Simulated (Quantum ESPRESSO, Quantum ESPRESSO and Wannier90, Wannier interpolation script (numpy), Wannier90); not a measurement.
# honeycomb InSb sheet capped with I on both sides: spin Hall conductivity from Wannier functions

Aim: the intrinsic spin Hall conductivity of honeycomb InSb sheet capped with I on both sides and its change with filling.

Calculated with Quantum ESPRESSO and Wannier90; PBE, plane waves, spinors with spin–orbit coupling; Wannier interpolation.

### 1. Set-up

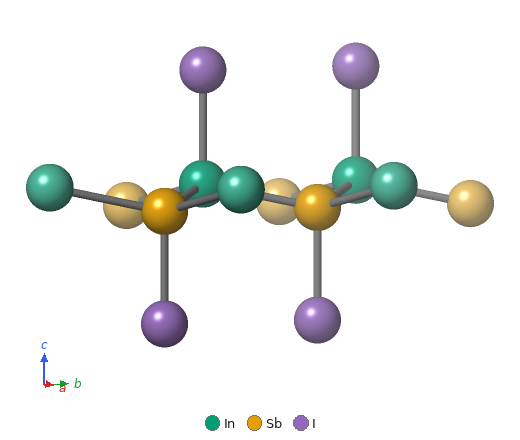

The starting structure, seen from the side, with the c axis up (indium teal, antimony orange, iodine purple). 1×2×1 cells are drawn. Some periodic images of atoms are drawn too.

The cell holds 4 atoms: 1 In, 1 Sb and 2 I. Its edges and angles: a = 4.993 Å, b = 4.993 Å, c = 19.190 Å, α = 90.0°, β = 90.0°, γ = 120.0°. own sheet built from covalent radii, 13 A of vacuum; start for a relaxation. Vacuum lies along c.

 

### 2. Coarse relaxation

The built sheet is only a guess, so atoms and in-plane cell are relaxed first, cheaply: no spin–orbit coupling and a coarse mesh. The height of the cell is held.

Input file relax.in:

```
&control
  calculation = 'vc-relax', prefix = 'w', outdir = './tmp', pseudo_dir = './pseudo', forc_conv_thr = 2e-03, etot_conv_thr = 1e-5, nstep = 45
/
&system
  ibrav = 0, nat = 4, ntyp = 3
  ecutwfc = 72
  occupations = 'smearing', smearing = 'fd', degauss = 0.003675
/
&electrons
  conv_thr = 1e-09, mixing_beta = 0.4, electron_maxstep = 100
/
&ions
/
&cell
  cell_dofree = '2Dxy', press_conv_thr = 2.0
/
CELL_PARAMETERS angstrom
 4.9925600000 0.0000000000 0.0000000000
 -2.4962800000 4.3236830000 0.0000000000
 0.0000000000 0.0000000000 19.1900000000
ATOMIC_SPECIES
 In 1.0 In.upf
 Sb 1.0 Sb.upf
 I 1.0 I.upf
ATOMIC_POSITIONS crystal
 In 0.3333333300 0.6666666700 0.5152423100
 Sb 0.6666666700 0.3333333300 0.4839760300
 I 0.3333333300 0.6666666700 0.6616727500
 I 0.6666666700 0.3333333300 0.3391089100
K_POINTS automatic
 4 4 1 0 0 0
```

The run is started by

```console
OMP_NUM_THREADS=1 mpirun -n 4 pw.x -nk 4 -in relax.in > relax.out
```

Log:

```text
[excerpt: banner, timings and solver notes left out]
Program PWSCF v.7.5 starts
     bravais-lattice index     =            0
     lattice parameter (alat)  =       9.4346  a.u.
     unit-cell volume          =    2795.4306 (a.u.)^3
     number of atoms/cell      =            4
     number of atomic types    =            3
     number of electrons       =        42.00
     number of Kohn-Sham states=           25
[...]
Called by electrons:
     Called by c_bands:
     Called by *egterg:
     Called by h_psi:
                                        0.00s GPU  (     574 calls)
     General routines
     Parallel routines
=------------------------------------------------------------------------------=
   JOB DONE.
=------------------------------------------------------------------------------=
=------------------------------------------------------------------------------=
   JOB DONE.
=------------------------------------------------------------------------------=
[key lines of the parts left out:]
!    total energy              =    -366.62506034 Ry
the Fermi energy is    -1.5843 ev
convergence has been achieved in  15 iterations
```

The job ended after 3.5 min (4 MPI ranks of Arm Neoverse V2, shared host).

Over 12 geometries the lattice constant goes from 4.993 to 4.886 Å and the thickness between the outer atoms from 6.19 to 6.23 Å; the total force ends at 0.032 eV/Å.

### 3. Relaxation

A finer mesh and a tighter force limit carry the relaxation on; a new start also renews the basis for the changed cell.

Input file relax.in:

```
&control
  calculation = 'vc-relax', prefix = 'w', outdir = './tmp', pseudo_dir = './pseudo', forc_conv_thr = 4e-04, etot_conv_thr = 1e-5, nstep = 45
/
&system
  ibrav = 0, nat = 4, ntyp = 3
  ecutwfc = 72
  occupations = 'smearing', smearing = 'fd', degauss = 0.003675
/
&electrons
  conv_thr = 1e-09, mixing_beta = 0.4, electron_maxstep = 100
/
&ions
/
&cell
  cell_dofree = '2Dxy', press_conv_thr = 0.5
/
CELL_PARAMETERS angstrom
 4.8856236107 0.0000000000 0.0000000000
 -2.4428118053 4.2310741602 0.0000000000
 0.0000000000 0.0000000000 19.1900000000
ATOMIC_SPECIES
 In 1.0 In.upf
 Sb 1.0 Sb.upf
 I 1.0 I.upf
ATOMIC_POSITIONS crystal
 In 0.3333333333 0.6666666667 0.5201965712
 Sb 0.6666666667 0.3333333333 0.4803878348
 I 0.3333333333 0.6666666667 0.6621371889
 I 0.6666666667 0.3333333333 0.3372784051
K_POINTS automatic
 5 5 1 0 0 0
```

Log:

```text
[excerpt: banner, timings and solver notes left out]
[banner, memory and clock lines left out]
     bravais-lattice index     =            0
     lattice parameter (alat)  =       9.2325  a.u.
     unit-cell volume          =    2676.9621 (a.u.)^3
     number of atoms/cell      =            4
     number of atomic types    =            3
     number of electrons       =        42.00
     number of Kohn-Sham states=           25
[...]
total   stress  (Ry/bohr**3)                   (kbar)     P=       -0.45
  -0.00000119   0.00000000  -0.00000000           -0.17        0.00       -0.00
   0.00000000  -0.00000119   0.00000000            0.00       -0.17        0.00
   0.00000000   0.00000000  -0.00000685            0.00        0.00       -1.01
     XML data file, charge density, pseudopotentials, collected wavefunctions
                                        0.00s GPU  (    1022 calls)
                                        0.00s GPU  (    1022 calls)
[key lines of the parts left out:]
!    total energy              =    -366.62759568 Ry
the Fermi energy is    -1.4718 ev
convergence has been achieved in  15 iterations
```

Run time: 4.8 min. Hardware: 4 MPI ranks; 19 min of CPU time.

Over 12 geometries the lattice constant goes from 4.886 to 4.845 Å and the thickness between the outer atoms from 6.23 to 6.26 Å; the total force ends at 0.010 eV/Å.

### 4. SCF on spinors

Without spin–orbit coupling the spin Hall conductivity of a non-magnetic crystal vanishes, so the run uses two-component states. It also sets the energy scale for the windows of the Wannier step.

Input file scf.in:

```
&control
  calculation = 'scf', prefix = 'w', outdir = './tmp', pseudo_dir = './pseudo'
/
&system
  ibrav = 0, nat = 4, ntyp = 3
  ecutwfc = 68
  occupations = 'smearing', smearing = 'fd', degauss = 0.003675
  nbnd = 55
  noncolin = .true., lspinorb = .true.
/
&electrons
  conv_thr = 1e-09, mixing_beta = 0.7, mixing_mode = 'plain', electron_maxstep = 100
/
CELL_PARAMETERS angstrom
 4.84548681 0.00000000 0.00000000
 -2.42274340 4.19631467 0.00000000
 0.00000000 0.00000000 19.19000000
ATOMIC_SPECIES
 In 1.0 In.upf
 Sb 1.0 Sb.upf
 I 1.0 I.upf
ATOMIC_POSITIONS crystal
 In 0.33333333 0.66666667 0.52109579
 Sb 0.66666667 0.33333333 0.47951900
 I 0.33333333 0.66666667 0.66277970
 I 0.66666667 0.33333333 0.33660551
K_POINTS automatic
 4 4 1 0 0 0
```

The run is started by

```console
OMP_NUM_THREADS=1 mpirun -n 4 pw.x -nk 4 -in scf.in > scf.out
```

Log:

```text
[excerpt: banner, timings and solver notes left out]
[banner, memory and clock lines left out]
     bravais-lattice index     =            0
     lattice parameter (alat)  =       9.1566  a.u.
     unit-cell volume          =    2633.1587 (a.u.)^3
     number of atoms/cell      =            4
     number of atomic types    =            3
     number of electrons       =        42.00
     number of Kohn-Sham states=           55
     kinetic-energy cutoff     =      68.0000  Ry
     charge density cutoff     =     272.0000  Ry
     scf convergence threshold =      1.0E-09
     mixing beta               =       0.7000
     number of iterations used =            8  plain     mixing
     Exchange-correlation= PBE
                           (   1   4   3   4   0   0   0)
     Non magnetic calculation with spin-orbit
     celldm(1)=   9.156643  celldm(2)=   0.000000  celldm(3)=   0.000000
     celldm(4)=   0.000000  celldm(5)=   0.000000  celldm(6)=   0.000000
     crystal axes: (cart. coord. in units of alat)
               a(1) = (   1.000000   0.000000   0.000000 )
               a(2) = (  -0.500000   0.866025   0.000000 )
               a(3) = (   0.000000   0.000000   3.960386 )
     reciprocal axes: (cart. coord. in units 2 pi/alat)
               b(1) = (  1.000000  0.577350 -0.000000 )
               b(2) = (  0.000000  1.154701  0.000000 )
               b(3) = (  0.000000 -0.000000  0.252501 )
     PseudoPot. # 1 for In read from file:
     ./pseudo/In.upf
     Pseudo is Norm-conserving + core correction, Zval = 13.0
     Generated using ONCVPSP code by D. R. Hamann
     PseudoPot. # 2 for Sb read from file:
     ./pseudo/Sb.upf
     Pseudo is Norm-conserving + core correction, Zval = 15.0
     Generated using ONCVPSP code by D. R. Hamann
     PseudoPot. # 3 for I  read from file:
     ./pseudo/I.upf
     Pseudo is Norm-conserving + core correction, Zval =  7.0
     Generated using ONCVPSP code by D. R. Hamann
     atomic species   valence    mass     pseudopotential
     In               13.00     1.00000     In( 1.00)
     Sb               15.00     1.00000     Sb( 1.00)
     I                 7.00     1.00000     I ( 1.00)
      6 Sym. Ops. (no inversion) found
   Cartesian axes
     site n.     atom                  positions (alat units)
         1        In     tau(   1) = (  -0.0000000   0.5773503   2.0637407  )
[... cut ...]
     iteration # 11     ecut=    68.00 Ry     beta= 0.70
     End of self-consistent calculation
          k = 0.0000 0.0000 0.0000 ( 24803 PWs)   bands (ev):
   -31.0746 -31.0746 -30.9791 -30.9791 -29.8441 -29.8441 -29.7935 -29.7935
   -29.7172 -29.7172 -16.2477 -16.2477 -16.2304 -16.2304 -15.4355 -15.4355
   -15.3870 -15.3870 -15.3425 -15.3425 -13.8372 -13.8372 -12.9120 -12.9120
   -10.7703 -10.7703  -5.7981  -5.7981  -3.9506  -3.9506  -3.3269  -3.3269
    -2.7771  -2.7771  -2.5717  -2.5717  -1.8812  -1.8812  -1.7290  -1.7290
    -1.4071  -1.4071  -1.1756  -1.1756   0.1364   0.1364   2.0104   2.0104
     2.2718   2.2718   3.1085   3.1085   3.2148   3.2148   3.9060
          k = 0.0000 0.2887 0.0000 ( 24927 PWs)   bands (ev):
   -31.0749 -31.0749 -30.9794 -30.9794 -29.8443 -29.8442 -29.7938 -29.7938
   -29.7175 -29.7175 -16.2515 -16.2436 -16.2299 -16.2293 -15.4433 -15.4263
   -15.3892 -15.3836 -15.3467 -15.3455 -13.7767 -13.7765 -12.8531 -12.8527
   -10.5007 -10.5003  -6.0729  -6.0334  -4.5621  -4.5168  -3.9100  -3.7175
    -3.3422  -3.3005  -2.9337  -2.7994  -2.6922  -2.4707  -2.1798  -2.1723
    -1.6604  -1.6364  -0.0454   0.0077   0.4084   0.4837   2.3232   2.3658
     3.2175   3.2653   3.3186   3.3265   3.9277   3.9816   4.3881
          k = 0.0000-0.5774 0.0000 ( 24976 PWs)   bands (ev):
   -31.0750 -31.0750 -30.9795 -30.9795 -29.8443 -29.8443 -29.7939 -29.7939
   -29.7176 -29.7176 -16.2463 -16.2463 -16.2301 -16.2301 -15.4344 -15.4344
   -15.3863 -15.3863 -15.3482 -15.3482 -13.7159 -13.7159 -12.7925 -12.7925
   -10.1324 -10.1324  -6.7378  -6.7378  -4.8234  -4.8234  -4.0386  -4.0386
    -3.5709  -3.5709  -3.1662  -3.1662  -2.9046  -2.9046  -2.3967  -2.3967
    -1.8254  -1.8254  -0.0971  -0.0971   0.6239   0.6239   2.1683   2.1683
     4.1004   4.1004   4.2270   4.2271   4.8424   4.8424   5.0198
          k = 0.2500 0.4330 0.0000 ( 24954 PWs)   bands (ev):
   -31.0749 -31.0748 -30.9796 -30.9794 -29.8443 -29.8442 -29.7939 -29.7937
   -29.7176 -29.7175 -16.2510 -16.2416 -16.2402 -16.2195 -15.4471 -15.4236
   -15.3941 -15.3737 -15.3552 -15.3450 -13.7167 -13.7157 -12.7931 -12.7927
   -10.1405 -10.1384  -6.6655  -6.5950  -4.7616  -4.7456  -4.3092  -4.0763
    -3.9265  -3.6743  -3.1194  -3.0997  -2.9544  -2.7829  -2.5583  -2.3811
    -2.1488  -2.0747   0.4076   0.5088   1.2687   1.5339   2.4915   2.6116
     3.0246   3.1193   3.5948   3.6345   4.8428   4.8987   5.2380
     the Fermi energy is    -1.2898 ev
!    total energy              =    -366.53750718 Ry
     estimated scf accuracy    <          9.8E-10 Ry
     smearing contrib. (-TS)   =      -0.00029651 Ry
     internal energy E=F+TS    =    -366.53721067 Ry
     The total energy is F=E-TS. E is the sum of the following terms:
     one-electron contribution =    -993.15025546 Ry
     hartree contribution      =     506.61877962 Ry
     xc contribution           =    -101.29105442 Ry
     ewald contribution        =     221.28531959 Ry
     convergence has been achieved in  11 iterations
     XML data file, charge density, pseudopotentials, collected wavefunctions
                                        0.00s GPU  (      78 calls)
                                        0.00s GPU  (      78 calls)
```

Wall time 70 s (4 MPI ranks); 4.6 min of CPU time.

Numbers from this step:

* Fermi energy: -1.290 eV

The run, held to time reversal, converged; its Fermi energy lies at -1.29 eV on this program's zero.

### 5. States along a path

A path that lies mostly off the mesh serves as the test of the interpolation.

Input file bands.in:

```
&control
  calculation = 'bands', prefix = 'w', outdir = './tmp', pseudo_dir = './pseudo', verbosity = 'low'
/
&system
  ibrav = 0, nat = 4, ntyp = 3
  ecutwfc = 68
  occupations = 'smearing', smearing = 'fd', degauss = 0.003675
  nbnd = 55
  noncolin = .true., lspinorb = .true.
/
&electrons
  conv_thr = 1e-09, mixing_beta = 0.7, mixing_mode = 'plain', electron_maxstep = 100, diago_full_acc = .true.
/
CELL_PARAMETERS angstrom
 4.84548681 0.00000000 0.00000000
 -2.42274340 4.19631467 0.00000000
 0.00000000 0.00000000 19.19000000
ATOMIC_SPECIES
 In 1.0 In.upf
 Sb 1.0 Sb.upf
 I 1.0 I.upf
ATOMIC_POSITIONS crystal
 In 0.33333333 0.66666667 0.52109579
 Sb 0.66666667 0.33333333 0.47951900
 I 0.33333333 0.66666667 0.66277970
 I 0.66666667 0.33333333 0.33660551
K_POINTS crystal_b
4
 0.00000000 0.00000000 0.00000000 10
 0.50000000 -0.00000000 0.00000000 10
 0.33333333 0.33333333 0.00000000 10
 0.00000000 0.00000000 0.00000000 10
```

The run is started by

```console
OMP_NUM_THREADS=1 mpirun -n 4 pw.x -nk 4 -in bands.in > bands.out
```

Log:

```text
[excerpt: banner, timings and solver notes left out]
[banner, memory and clock lines left out]
     bravais-lattice index     =            0
     lattice parameter (alat)  =       9.1566  a.u.
     unit-cell volume          =    2633.1587 (a.u.)^3
     number of atoms/cell      =            4
     number of atomic types    =            3
     number of electrons       =        42.00
     number of Kohn-Sham states=           55
     kinetic-energy cutoff     =      68.0000  Ry
     charge density cutoff     =     272.0000  Ry
     Exchange-correlation= PBE
[...]
-31.0748 -31.0748 -30.9793 -30.9793 -29.8443 -29.8443 -29.7937 -29.7937
   -29.7174 -29.7174 -16.2482 -16.2482 -16.2309 -16.2309 -15.4359 -15.4359
   -15.3874 -15.3874 -15.3429 -15.3429 -13.8371 -13.8371 -12.9119 -12.9119
   -10.7704 -10.7704  -5.7982  -5.7982  -3.9506  -3.9506  -3.3270  -3.3270
    -2.7772  -2.7772  -2.5717  -2.5717  -1.8811  -1.8811  -1.7291  -1.7291
    -1.4072  -1.4072  -1.1756  -1.1756   0.1364   0.1364   2.0103   2.0103
     2.2717   2.2717   3.1085   3.1085   3.2148   3.2148   3.9060
     XML data file, pseudopotentials, collected wavefunctions
                                        0.00s GPU  (     896 calls)
                                        0.00s GPU  (     896 calls)
```

Wall time 9.2 min (4 MPI ranks); 37 min of CPU time.

### 6. Non-self-consistent run

This interface needs every point of a uniform mesh, without symmetry, and many empty states for the outer window.

Input file nscf.in:

```
&control
  calculation = 'nscf', prefix = 'w', outdir = './tmp', pseudo_dir = './pseudo', verbosity = 'low'
/
&system
  ibrav = 0, nat = 4, ntyp = 3
  ecutwfc = 68
  occupations = 'smearing', smearing = 'fd', degauss = 0.003675
  nbnd = 127
  noncolin = .true., lspinorb = .true.
  nosym = .true., noinv = .true.
/
&electrons
  conv_thr = 1e-09, mixing_beta = 0.7, mixing_mode = 'plain', electron_maxstep = 100, diago_full_acc = .true.
/
CELL_PARAMETERS angstrom
 4.84548681 0.00000000 0.00000000
 -2.42274340 4.19631467 0.00000000
 0.00000000 0.00000000 19.19000000
ATOMIC_SPECIES
 In 1.0 In.upf
 Sb 1.0 Sb.upf
 I 1.0 I.upf
ATOMIC_POSITIONS crystal
 In 0.33333333 0.66666667 0.52109579
 Sb 0.66666667 0.33333333 0.47951900
 I 0.33333333 0.66666667 0.66277970
 I 0.66666667 0.33333333 0.33660551
K_POINTS crystal
9
 0.0000000000 0.0000000000 0.0000000000 0.11111111
 0.0000000000 0.3333333333 0.0000000000 0.11111111
 0.0000000000 0.6666666667 0.0000000000 0.11111111
 ... (the rest of the uniform mesh)
```

The run is started by

```console
OMP_NUM_THREADS=1 mpirun -n 4 pw.x -nk 4 -in nscf.in > nscf.out
```

Log:

```text
[excerpt: banner, timings and solver notes left out]
[banner, memory and clock lines left out]
     bravais-lattice index     =            0
     lattice parameter (alat)  =       9.1566  a.u.
     unit-cell volume          =    2633.1587 (a.u.)^3
     number of atoms/cell      =            4
     number of atomic types    =            3
     number of electrons       =        42.00
     number of Kohn-Sham states=          127
     kinetic-energy cutoff     =      68.0000  Ry
     charge density cutoff     =     272.0000  Ry
[...]
8.9936   9.0134   9.3601   9.3675  10.0556  10.0564  10.5363  10.5847
    10.6652  10.6891  11.0459  11.0906  11.0918  11.1059  11.2916  11.3015
    11.3067  11.3266  11.3784  11.4051  12.0751  12.0816  12.1784  12.1902
    12.4211  12.4252  12.7007  12.7335  13.0375  13.0557  13.1289  13.2121
    13.2329  13.2763  13.3904  13.4200  13.5624  13.5779  13.6617
     the Fermi energy is    -1.2912 ev
     (compare with:    -1.2898 eV, computed in scf)
     XML data file, pseudopotentials, collected wavefunctions
                                        0.00s GPU  (     363 calls)
                                        0.00s GPU  (     363 calls)
```

Wall time 16 min (4 MPI ranks).

### 7. The interface to Wannier90

Overlaps between neighbouring points give spreads and the position operator; the spin matrices serve the spin current.

Input file pw2wan.in:

```
&inputpp
  outdir = './tmp', prefix = 'w', seedname = 'w'
  write_mmn = .true., write_amn = .true., write_spn = .true., spn_formatted = .true.
/
```

The run is started by

```console
OMP_NUM_THREADS=1 mpirun -n 4 pw2wannier90.x -in pw2wan.in > pw2wannier90.out
```

Log:

```text
[excerpt: banner, timings and solver notes left out]
[banner, memory and clock lines left out]
     Reading nscf_save data
     ./tmp/w.save/
     IMPORTANT: XC functional enforced from input :
     Exchange-correlation= PBE
                           (   1   4   3   4   0   0   0)
     Any further DFT definition will be discarded
     Please, verify this is what you really want
     Reading collected, re-writing distributed wavefunctions
      Spin CASE ( non-collinear )
  Wannier mode is: standalone
  -----------------
  *** Reading nnkp
  -----------------
[...]
-0.000005    0.577353    2.063757  1  1  1    1.000000
[... cut ...]
  *** Compute  A projections
  Number of local k points =        9
  AMN calculated
  ---------------
  *** Compute  M
  ---------------
  Number of local k points =        9
  MMN calculated
  ------------------
  *** Compute  Spin
  ------------------
  Number of local k points =        9
  SPIN calculated
  *** Orbital terms are not computed
  *** SHC terms are not computed
  ----------------
  *** Write bands
  ----------------
  *** Plot info is not printed
  *** Parity info is not printed
  ------------
  *** Stop pp
  ------------
     Internal routines:
     Internal routines:
```

Run time: 44 s. Hardware: 4 MPI ranks.

(Continued in part 2 of 3.)

[Logs and program files are shortened in this print: banners, set-up blocks, solver, clock and traceback lines can be left out without a mark of their own.]

[Logs are printed without paths, hosts, clocks, repeated set-up lines and the standing remarks that a program may print on its own settings, such as how far it seeks lower states.]

[Hosts, paths, dates, database ids (printed as entryN), source tags and the programs' standing remarks are cut or masked in the printed files.]

[Where a cell is said to come from a database of computed structures, the database is the Materials Project.]

[Lattice constants of own cells that a recipe calls measured were typed without a cited source.]
